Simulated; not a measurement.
# Rb−: energies up the ladder

Aim: energies up the ladder, for Rb−, with the cost of each level. Charge -1.

Program: an electronic-structure code. Level of theory: the levels named in each step. These are calculated values, not measurements.

## 1. Starting point

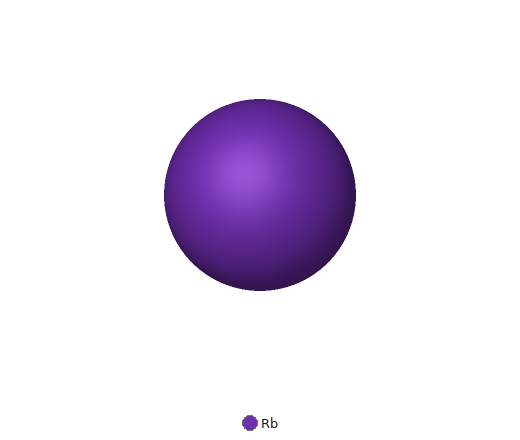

Start, viewed from a chosen angle; rubidium purple.

As a file:

```xyz
1

Rb    0.0000    0.0000    0.0000
```

## 2. Single point, PBE0/def2-TZVPPD

Input file input.yaml:

```yaml
crystal:
  periodic: [false, false, false]
  atoms:
    - { symbol: Rb, position_ang: [0.0, 0.0, 0.0] }
total_charge: -1
basis:
  gaussian: { orbitals: def2-TZVPPD.json }
hamiltonian:
  xc: pbe0
```

Command:

```bash
dft run input.yaml --threads 1 --pin off --max-ram 2560MiB --backend cpu --events-out ev --progress --plain --runs-dir out
```

Output:

```text
Warning: RAYON_NUM_THREADS=1 ignored (pool sized by the plan → 1); use --threads N
Engine: dft, x86_64-unknown-linux-gnu
Functional definition: PBE0
  parameter a = 0.25
  parameter kappa = 0.804
  parameter beta = 0.06672455060314922
  exchange = (1 - a)*pbe_x(kappa = kappa, mu = beta*pi^2/3) + a*exact_x
  correlation = pbe_c(beta = beta)
243 factors; their error is unknown
mean field evaluation 1: about -655.7005 eV, gradient 3.5e-1 eV
mean field evaluation 2: about -655.7011 eV, gradient 1.0e-1 eV
mean field evaluation 4: about -655.7449 eV, gradient 2.0e-1 eV
mean field evaluation 8: about -655.7450 eV, gradient 3.5e-5 eV
mean field -655.74498146 eV, -24.0981835886 hartree, gradient 3.5e-5 eV, S^2 0.000000; 0 other end points of the search recorded, 0 dependent functions left out
reference -655.74499734 eV, -24.0981841724 hartree; 5, 5 occupied and 35, 35 virtual orbitals, 243 factors
Total energy: -655.74499734 eV, -24.0981841724 hartree
```

It took 2.1 s on 1 thread of Intel Xeon at 2.70GHz, shared host; peak memory 0.09 GiB.

## 3. Single point, PBE/def2-TZVPPD

Edit input.yaml of step 2 so:

```diff
@@ -8,2 +8,2 @@
 hamiltonian:
-  xc: pbe0
+  xc: pbe
```

Command:

```bash
dft run input.yaml --threads 1 --pin off --max-ram 2560MiB --backend cpu --events-out ev --progress --plain --runs-dir out
```

Output:

```text
Warning: RAYON_NUM_THREADS=1 ignored (pool sized by the plan → 1); use --threads N
[... 1 set-up line as earlier in the session ...]
Functional definition: PBE
[... 2 set-up lines as earlier in the session ...]
  exchange = pbe_x(kappa = kappa, mu = beta*pi^2/3)
[... 1 set-up line as earlier in the session ...]
243 factors; their error is unknown
mean field evaluation 1: about -655.7871 eV, gradient 3.9e-1 eV
mean field evaluation 2: about -655.7883 eV, gradient 2.9e-1 eV
mean field evaluation 4: about -655.7885 eV, gradient 2.1e-2 eV
mean field evaluation 8: about -653.7739 eV, gradient 2.1e0 eV
mean field evaluation 16: about -652.6449 eV, gradient 2.5e0 eV
mean field -655.78848355 eV, -24.0997822609 hartree, gradient 7.9e-5 eV, S^2 0.000000; 0 other end points of the search recorded, 0 dependent functions left out
reference -655.78850495 eV, -24.0997830476 hartree; 5, 5 occupied and 35, 35 virtual orbitals, 243 factors
Total energy: -655.78850495 eV, -24.0997830476 hartree
```

It took 0.76 s on 1 thread of Intel Xeon at 2.70GHz, shared host; peak memory 0.09 GiB.

## 4. Single point, r2SCAN/def2-TZVPPD

Edit input.yaml of step 3 so:

```diff
@@ -8,2 +8,2 @@
 hamiltonian:
-  xc: pbe
+  xc: r2scan
```

Command:

```bash
dft run input.yaml --threads 1 --pin off --max-ram 2560MiB --backend cpu --events-out ev --progress --plain --runs-dir out
```

Output:

```text
Warning: RAYON_NUM_THREADS=1 ignored (pool sized by the plan → 1); use --threads N
[... 1 set-up line as earlier in the session ...]
Functional definition: r2SCAN
  parameter k0 = 0.174
  parameter k1 = 0.065
  parameter a1 = 4.9479
  exchange = r2scan_x(k0 = k0, k1 = k1, a1 = a1)
  correlation = r2scan_c
243 factors; their error is unknown
mean field evaluation 1: about -656.0440 eV, gradient 4.4e-1 eV
mean field evaluation 2: about -656.0453 eV, gradient 2.3e-1 eV
mean field evaluation 4: about -656.0452 eV, gradient 3.3e-2 eV
mean field evaluation 8: about -654.1704 eV, gradient 1.9e0 eV
mean field -656.04521421 eV, -24.1092169388 hartree, gradient 6.7e-5 eV, S^2 0.000000; 0 other end points of the search recorded, 0 dependent functions left out
reference -656.04522163 eV, -24.1092172114 hartree; 5, 5 occupied and 35, 35 virtual orbitals, 243 factors
Total energy: -656.04522163 eV, -24.1092172114 hartree
```

Wall time 1.1 s (1 thread of Intel Xeon at 2.70GHz, shared host); peak memory 0.11 GiB.

## 5. Single point, B3LYP/def2-TZVPPD

Edit input.yaml of step 4 so:

```diff
@@ -8,2 +8,2 @@
 hamiltonian:
-  xc: r2scan
+  xc: { name: B3LYP }
```

Command:

```bash
dft run input.yaml --threads 1 --pin off --max-ram 2560MiB --backend cpu --events-out ev --progress --plain --runs-dir out
```

Output:

```text
Warning: RAYON_NUM_THREADS=1 ignored (pool sized by the plan → 1); use --threads N
[... 1 set-up line as earlier in the session ...]
Functional definition: B3LYP
  parameter a0 = 0.2
  parameter ax = 0.72
  parameter ac = 0.81
  exchange = (1 - a0 - ax)*slater_x + ax*b88_x + a0*exact_x
  correlation = (1 - ac)*vwn_rpa_c + ac*lyp_c
243 factors; their error is unknown
mean field evaluation 1: about -656.1873 eV, gradient 2.5e-1 eV
mean field evaluation 2: about -656.1877 eV, gradient 9.9e-2 eV
mean field evaluation 4: about -656.2229 eV, gradient 2.3e-2 eV
mean field evaluation 8: about -656.2229 eV, gradient 3.9e-6 eV
mean field -656.22288484 eV, -24.1157462139 hartree, gradient 3.8e-6 eV, S^2 0.000000; 0 other end points of the search recorded, 0 dependent functions left out
reference -656.22300945 eV, -24.1157507935 hartree; 5, 5 occupied and 35, 35 virtual orbitals, 243 factors
Total energy: -656.22300945 eV, -24.1157507935 hartree
```

It took 0.71 s on 1 thread of Intel Xeon at 2.70GHz, shared host; peak memory 0.09 GiB.

## 6. Single point, wB97M-V/def2-TZVPPD

Edit input.yaml of step 5 so:

```diff
@@ -8,2 +8,2 @@
 hamiltonian:
-  xc: { name: B3LYP }
+  xc: { name: wB97M-V }
```

Command:

```bash
dft run input.yaml --threads 1 --pin off --max-ram 2560MiB --backend cpu --events-out ev --progress --plain --runs-dir out
```

Output (excerpt; [...] marks lines left out):

```text
Warning: RAYON_NUM_THREADS=1 ignored (pool sized by the plan → 1); use --threads N
[...]
Functional definition: wB97M-V
[...]
  gx(w, u) = 1 - cx + cx01*u + cx10*w
  gss(w, u) = css00 + css04*u^4 + css10*w + css20*w^2 + css43*w^4*u^3
  gos(w, u) = cos00 + cos10*w + (cos20 + cos21*u)*w^2 + (cos60 + cos61*u)*w^6
[...]
      + integral(e_c_pw_mod_opposite_spin*gos(b97_w_opposite, b97_u_opposite)) + vv10(b, c)
243 factors; their error is unknown
110 factors; integrals over basis functions are off by at most 1.7e-5 eV
[...]
mean field -654.06350726 eV, -24.0363905518 hartree, gradient 8.7e-6 eV, S^2 0.000000; 0 other end points of the search recorded, 0 dependent functions left out
reference -654.06353610 eV, -24.0363916114 hartree; 5, 5 occupied and 35, 35 virtual orbitals, 243 factors
Total energy: -654.06353610 eV, -24.0363916114 hartree
```

Run time: 3.5 s. Hardware: 1 thread of Intel Xeon at 2.70GHz, shared host; peak memory 0.17 GiB.

## 7. Single point, B2PLYP/def2-TZVPPD

Edit input.yaml of step 6 so:

```diff
@@ -8,2 +8,2 @@
 hamiltonian:
-  xc: { name: wB97M-V }
+  xc: { name: B2PLYP }
```

Command:

```bash
dft run input.yaml --threads 1 --pin off --max-ram 2560MiB --backend cpu --events-out ev --progress --plain --runs-dir out
```

Output:

```text
Warning: RAYON_NUM_THREADS=1 ignored (pool sized by the plan → 1); use --threads N
[... 1 set-up line as earlier in the session ...]
Functional definition: B2PLYP
  parameter a = 0.53
  parameter c = 0.27
  exchange = (1 - a)*b88_x + a*exact_x
  correlation = (1 - c)*lyp_c + c*(mp2_os + mp2_ss)
250 factors; integrals over basis functions are off by at most 1.6e-4 eV
mean field evaluation 1: about -652.6775 eV, gradient 3.9e-1 eV
mean field evaluation 2: about -652.6769 eV, gradient 3.9e-1 eV
mean field evaluation 4: about -652.6778 eV, gradient 1.7e-2 eV
mean field evaluation 8: about -652.6778 eV, gradient 9.7e-5 eV
mean field -652.67777751 eV, -23.9854659225 hartree, gradient 4.4e-6 eV, S^2 0.000000; 0 other end points of the search recorded, 0 dependent functions left out
reference -652.67785453 eV, -23.9854687531 hartree; 5, 5 occupied and 35, 35 virtual orbitals, 250 factors
second order -3.69654561 eV of doubles, -0.00000000 eV of singles
Total energy: -653.67592185 eV, -24.0221470505 hartree
```

Run time: 1.2 s. Hardware: 1 thread of Intel Xeon at 2.70GHz, shared host; peak memory 0.093 GiB.

## 8. Single point, LDA/def2-TZVPPD

Edit input.yaml of step 7 so:

```diff
@@ -8,2 +8,2 @@
 hamiltonian:
-  xc: { name: B2PLYP }
+  xc: lda
```

Command:

```bash
dft run input.yaml --threads 1 --pin off --max-ram 2560MiB --backend cpu --events-out ev --progress --plain --runs-dir out
```

Output:

```text
Warning: RAYON_NUM_THREADS=1 ignored (pool sized by the plan → 1); use --threads N
[... 1 set-up line as earlier in the session ...]
Functional definition: SPW92
  exchange = slater_x
  correlation = pw_c
243 factors; their error is unknown
mean field evaluation 1: about -653.3048 eV, gradient 1.4e0 eV
mean field evaluation 2: about -653.3078 eV, gradient 1.0e0 eV
mean field evaluation 4: about -653.3116 eV, gradient 2.5e-2 eV
mean field evaluation 8: about -651.0812 eV, gradient 2.6e0 eV
mean field evaluation 16: about -649.9221 eV, gradient 3.1e0 eV
mean field -653.31164017 eV, -24.0087599458 hartree, gradient 3.2e-5 eV, S^2 0.000000; 0 other end points of the search recorded, 0 dependent functions left out
reference -653.31166182 eV, -24.0087607414 hartree; 5, 5 occupied and 35, 35 virtual orbitals, 243 factors
Total energy: -653.31166182 eV, -24.0087607414 hartree
```

Run time: 0.4 s. Hardware: 1 thread of Intel Xeon at 2.70GHz, shared host; peak memory 0.09 GiB.

## 9. Single point, PBE0/def2-SVPD

Edit input.yaml of step 8 so:

```diff
@@ -6,4 +6,4 @@
 basis:
-  gaussian: { orbitals: def2-TZVPPD.json }
+  gaussian: { orbitals: def2-SVPD }
 hamiltonian:
-  xc: lda
+  xc: pbe0
```

Command:

```bash
dft run input.yaml --threads 1 --pin off --max-ram 2560MiB --backend cpu --events-out ev --progress --plain --runs-dir out
```

Output (excerpt; [...] marks lines left out):

```text
Warning: RAYON_NUM_THREADS=1 ignored (pool sized by the plan → 1); use --threads N
[... 7 set-up lines as earlier in the session ...]
209 factors; their error is unknown
mean field evaluation 1: about -655.7385 eV, gradient 3.7e-1 eV
mean field evaluation 2: about -655.7393 eV, gradient 1.0e-1 eV
mean field evaluation 4: about -655.7404 eV, gradient 3.0e-2 eV
mean field evaluation 8: about -653.2988 eV, gradient 2.8e0 eV
mean field evaluation 16: about -655.7343 eV, gradient 5.2e-1 eV
mean field -655.74039156 eV, -24.0980149129 hartree, gradient 3.6e-5 eV, S^2 0.000000; 1 other end points of the search recorded, 0 dependent functions left out
reference -655.74040774 eV, -24.0980155075 hartree; 5, 5 occupied and 22, 22 virtual orbitals, 209 factors
Total energy: -655.74040774 eV, -24.0980155075 hartree
```

It took 0.91 s on 1 thread of Intel Xeon at 2.70GHz, shared host; peak memory 0.091 GiB.

## 10. Single point, PBE/def2-SVPD

Edit input.yaml of step 9 so:

```diff
@@ -8,2 +8,2 @@
 hamiltonian:
-  xc: pbe0
+  xc: pbe
```

Command:

```bash
dft run input.yaml --threads 1 --pin off --max-ram 2560MiB --backend cpu --events-out ev --progress --plain --runs-dir out
```

Output (excerpt; [...] marks lines left out):

```text
Warning: RAYON_NUM_THREADS=1 ignored (pool sized by the plan → 1); use --threads N
[... 6 set-up lines as earlier in the session ...]
209 factors; their error is unknown
mean field evaluation 1: about -655.7846 eV, gradient 4.2e-1 eV
mean field evaluation 2: about -655.7858 eV, gradient 3.2e-1 eV
mean field evaluation 4: about -655.7814 eV, gradient 1.9e-2 eV
mean field evaluation 8: about -653.4396 eV, gradient 2.9e0 eV
mean field evaluation 16: about -653.4396 eV, gradient 2.9e0 eV
mean field -655.78138651 eV, -24.0995214495 hartree, gradient 1.5e-5 eV, S^2 0.000000; 1 other end points of the search recorded, 0 dependent functions left out
reference -655.78140832 eV, -24.0995222511 hartree; 5, 5 occupied and 22, 22 virtual orbitals, 209 factors
Total energy: -655.78140832 eV, -24.0995222511 hartree
```

Wall time 0.84 s (1 thread of Intel Xeon at 2.70GHz, shared host); peak memory 0.092 GiB.

## 11. Total energies

| level | energy (eV) | CPU time |
| --- | --- | --- |
| PBE0/def2-TZVPPD | -655.7450 | 0.47 s |
| PBE/def2-TZVPPD | -655.7885 | 0.74 s |
| r2SCAN/def2-TZVPPD | -656.0452 | 1.1 s |
| B3LYP/def2-TZVPPD | -656.2230 | 0.68 s |
| wB97M-V/def2-TZVPPD | -654.0635 | 3.5 s |
| B2PLYP/def2-TZVPPD | -653.6759 | 1.2 s |
| LDA/def2-TZVPPD | -653.3117 | 0.38 s |
| PBE0/def2-SVPD | -655.7404 | 0.87 s |
| PBE/def2-SVPD | -655.7814 | 0.8 s |

## 12. What came out

```
               quantity        value
energy at PBE/def2-SVPD  -655.781 eV
```

These totals serve in differences with atoms or fragments at the same level; alone they don't rank the methods. Heavy atoms carry effective core potentials in def2 sets, and spin-orbit coupling is left out.
